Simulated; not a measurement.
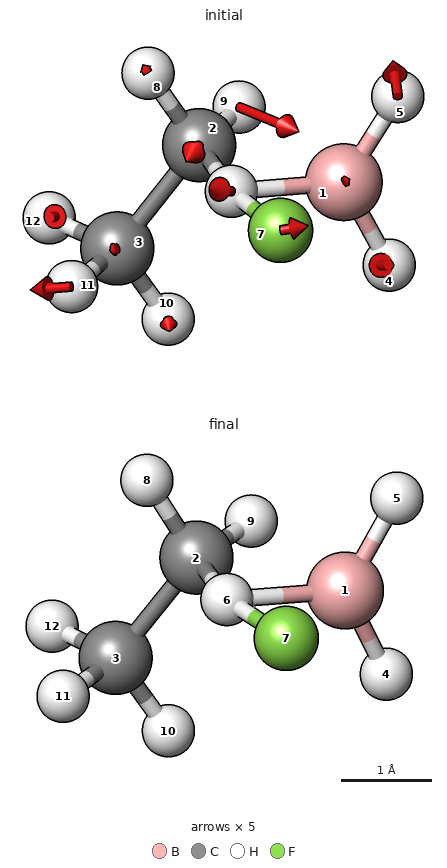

The structure of C₂H₈BF before (top) and after (bottom) a constrained relaxation, at one scale. The red arrows give the displacements, magnified 5 times.

A ball-and-stick model, seen at a tilt.

The reaction that was planned forms B1–F7, C2–H6 and breaks B1–C2, H6–F7 (atoms numbered from 1 in input order).

Computed with RKS PBE0-D4/def2-SVP. Settings: held fixed: the distance between atoms 1 (B) and 7 (F), the distance between atoms 2 (C) and 6 (H), the distance between atoms 1 (B) and 2 (C), the distance between atoms 6 (H) and 7 (F), counting from 1; force threshold 0.08 eV/Å; at most 120 steps.

### What changed between the two?

The optimiser took 4 steps. The largest move after the best rigid fit is that of H9, 0.20 Å. By element the largest moves are H 0.20 Å, C 0.08 Å, F 0.07 Å, B 0.02 Å. Among the contacts that change: B1–H6 1.340 → 1.435 Å, B1–H4 1.168 → 1.203 Å, C2–H9 1.090 → 1.106 Å, C2–H8 1.094 → 1.103 Å. Bond angles that change, for instance: H6–C2–H9 140.7° → 131.8°, C3–C2–H6 96.3° → 100.7°, B1–H6–C2 85.3° → 81.8°. The run took about 21 core-seconds on a shared host.
